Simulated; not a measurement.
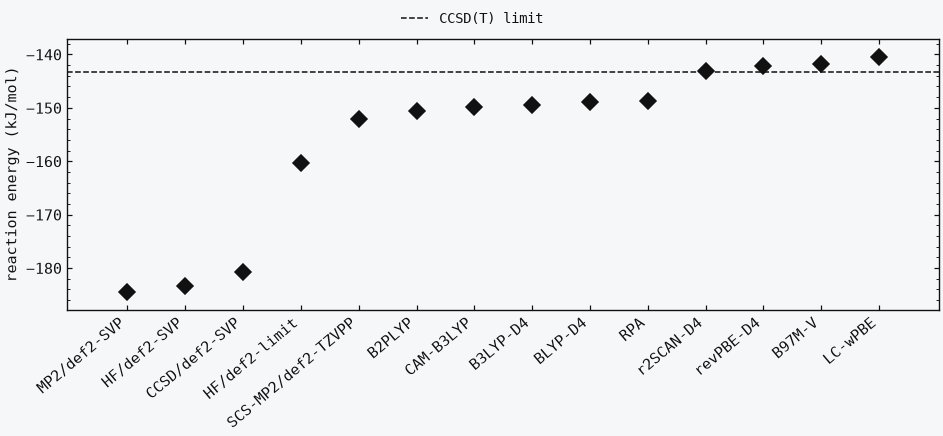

Electronic reaction energy of BSi₂NH₇F (B[SiH2]N[SiH2]F) → BSi₂NH₇F (FBN([SiH3])[SiH3]) (SMILES in brackets) at several levels (functionals in def2-TZVPP unless a basis is named), isolated molecules at PBE0-D4 triple-zeta geometries, minima by their frequencies, no zero-point or thermal terms. The line is frozen-core CCSD(T) at the basis limit (MP2 extrapolated from triple and quadruple zeta, plus CCSD(T) less MP2 in a smaller set). B2PLYP and RPA hold a correlation term that converges slowly with the basis, so part of the distance to the limit is basis error. No dispersion term is added to B2PLYP, CAM-B3LYP and LC-wPBE. The distance of MP2/def2-SVP, HF/def2-SVP, CCSD/def2-SVP and SCS-MP2/def2-TZVPP to the limit includes basis error. The limit lies 5.4 kJ/mol from CCSD(T)/def2-TZVPP, so the line itself is uncertain by a part of that.

Question: What do zero-point energy and temperature add?

Answer: Zero-point change −4.3 kJ/mol; at 298.15 K and 1 bar the CCSD(T) limit plus thermal terms gives an enthalpy of reaction of −147.3 and a free energy of −148.2 kJ/mol (harmonic PBE0-D4 modes, ideal gas).

Question: Give the values.

Answer:
```tsv
level	kJ/mol	less CCSD(T) limit
MP2/def2-SVP	−184.4	−41.2
HF/def2-SVP	−183.3	−40.1
CCSD/def2-SVP	−180.8	−37.6
HF/def2-limit	−160.4	−17.2
SCS-MP2/def2-TZVPP	−152.1	−8.9
B2PLYP	−150.5	−7.3
CAM-B3LYP	−149.9	−6.7
B3LYP-D4	−149.4	−6.2
BLYP-D4	−149.0	−5.8
RPA	−148.8	−5.6
r2SCAN-D4	−143.2	0.0
revPBE-D4	−142.2	1.0
B97M-V	−141.9	1.3
LC-wPBE	−140.6	2.6
CCSD(T) limit	−143.2	0.0
```

Caveats: one conformer of each flexible molecule.
